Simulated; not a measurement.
A series of calculations on CH$_{2}$O$_{2}$S

## 1. Relaxation

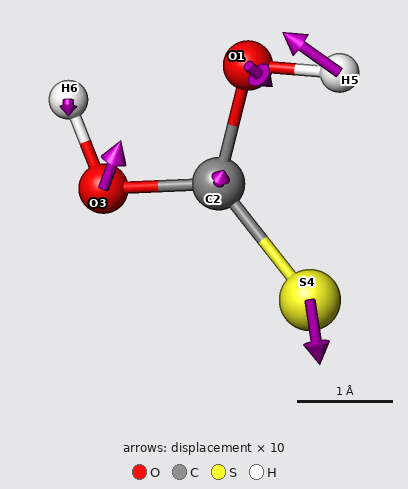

A relaxation of CH2O2S. The starting structure is drawn; purple arrows show the displacements, 10 times their true length. The two geometries are superimposed by the best rigid fit.

A ball-and-stick model, seen at a tilt.

The run was meant to prepare an end point of a later path (torsion) calculation, from a guessed geometry; whether the relaxed structure still is that end point isn't judged here.

Computed with RHF/def2-SVP. (no spin polarisation; force threshold 0.015 eV/Å; at most 40 steps)

Describe the change and its energy.

After 7 geometry steps the energy has fallen by 37.2 kJ/mol. Largest force component: 3.4 eV/Å at the start, 0.0046 eV/Å at the end. The atom that moves furthest after the best rigid fit is H5 (0.075 Å). By element the largest moves are H 0.075 Å, S 0.071 Å, O 0.057 Å, C 0.021 Å. Among the contacts that change: O1–H5 1.023 → 0.950 Å, C2–S4 1.565 → 1.632 Å, O3–H6 1.007 → 0.950 Å, O1–C2 1.353 → 1.312 Å. Among the angles between lasting bonds that change: C2–O1–H5 104.5° → 109.7°, C2–O3–H6 106.7° → 110.9°.

## 2. Relaxation

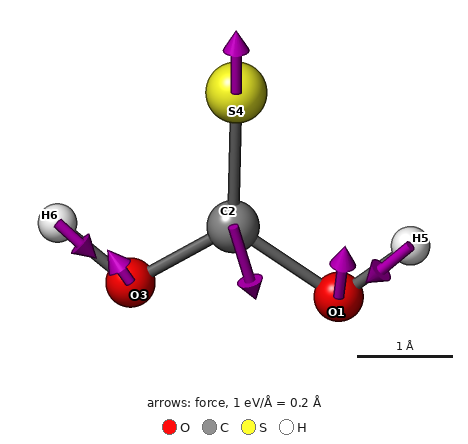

Starting geometry of CH$_{2}$O$_{2}$S with the computed forces as purple arrows. The picture is a ball-and-stick view, seen at a tilt.

The run was meant to prepare an end point of a later path (torsion) calculation, from a guessed geometry; whether the relaxed structure still is that end point isn't judged here.

All numbers below come from RHF/def2-SVP. Set-up: no spin polarisation; force threshold 0.015 eV/Å; at most 40 steps.

What follows when this structure is relaxed?

Answer. It isn't relaxed: the largest force vector, on C2, is 4.59 eV/Å. The final displacements follow the starting forces only in part (cosine between the two patterns 0.61). The energy falls by 10.9 kcal/mol in 5 geometry steps. The largest force component goes from 4.4 to 0.0046 eV/Å. The largest moves after the best rigid fit, 0.10 Å, are those of S4 and H5. Largest moves by element: H 0.10 Å, S 0.10 Å, O 0.06 Å, C 0.03 Å. Among the contacts that change: C2–S4 1.565 → 1.645 Å, O1–H5 1.023 → 0.949 Å, O3–H6 1.007 → 0.949 Å, O1–C2 1.353 → 1.297 Å. Among the angles between lasting bonds that change: C2–O1–H5 104.5° → 109.5°, C2–O3–H6 106.7° → 109.5°.

## 3. Path

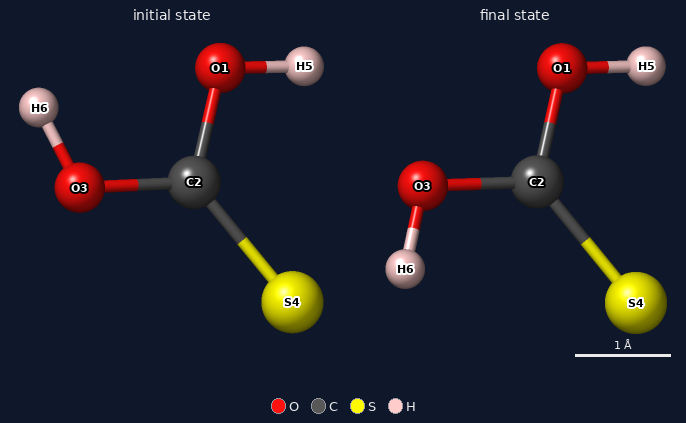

The two relaxed end points of a path for CH$_{2}$O$_{2}$S. Style: ball-and-stick. Shown at a tilt.

These are results of an electronic-structure code, RHF/def2-SVP, not measurements.

Input file:
```yaml
crystal:
  periodic: [false, false, false]
  atoms:
    - { symbol: O, position_ang: [0.76042, 0.470992, -0.502979] }
    - { symbol: C, position_ang: [-0.301644, -0.123089, -0.0131] }
    - { symbol: O, position_ang: [-0.087109, -0.53872, 1.199614] }
    - { symbol: S, position_ang: [-1.706344, -0.313819, -0.822159] }
    - { symbol: H, position_ang: [0.581698, 0.766122, -1.387779] }
    - { symbol: H, position_ang: [0.795179, -0.325685, 1.480302] }
basis:
  gaussian: { orbitals: def2-SVP }
hamiltonian:
  xc: hf
neb:
  order_check: false
  images: 9
  f_tol: 0.05
  max_iterations: 60
  initial_path: idpp
  final_atoms:
    - { symbol: O, position_ang: [0.8429328, 0.60274085, -0.75064684] }
    - { symbol: C, position_ang: [-0.02904518, -0.019545, -0.01874838] }
    - { symbol: O, position_ang: [0.48505486, -0.30139832, 1.13861586] }
    - { symbol: S, position_ang: [-1.56033797, -0.39571428, -0.48885446] }
    - { symbol: H, position_ang: [0.46085522, 0.80575032, -1.59489602] }
    - { symbol: H, position_ang: [-0.15725974, -0.75603256, 1.66842883] }
```

Launched with:
```bash
dft run input.yaml --threads 1 --pin off --max-ram 2048MiB --backend cpu --events-out ev --progress --plain --runs-dir out
```

**What barrier does the band find between them, and by what path?**

The highest point, image 5, lies 0.41 eV above the start and 0.56 eV above the end; the end is at −0.15 eV relative to the start. The motion is a rotation about the C2–O3 bond by about 180°. No bond forms or breaks between the ends. The band converged in 7 iterations. The largest component of the band force went from 2.9 to 0.031 eV/Å. The climbing image converged on the top of the path. Its vibrational analysis gives one imaginary mode (607i cm⁻¹), as a transition state must have.

Energies of the converged images:

| image | path (Å) | E (eV) |
| --- | --- | --- |
| 0 | 0.00 | 0.000 |
| 1 | 0.19 | 0.040 |
| 2 | 0.37 | 0.144 |
| 3 | 0.56 | 0.270 |
| 4 | 0.74 | 0.373 |
| 5 | 0.93 | 0.413 |
| 6 | 1.13 | 0.364 |
| 7 | 1.32 | 0.231 |
| 8 | 1.52 | 0.055 |
| 9 | 1.72 | -0.093 |
| 10 | 1.91 | -0.149 |

The geometry at the top of the path:

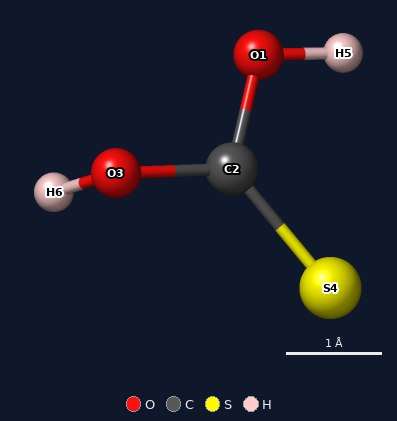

Cost: 62 s on 1 thread of AMD EPYC 7R43 64-Core Processor (Zen 3), on a shared host, peak memory 0.13 GiB.
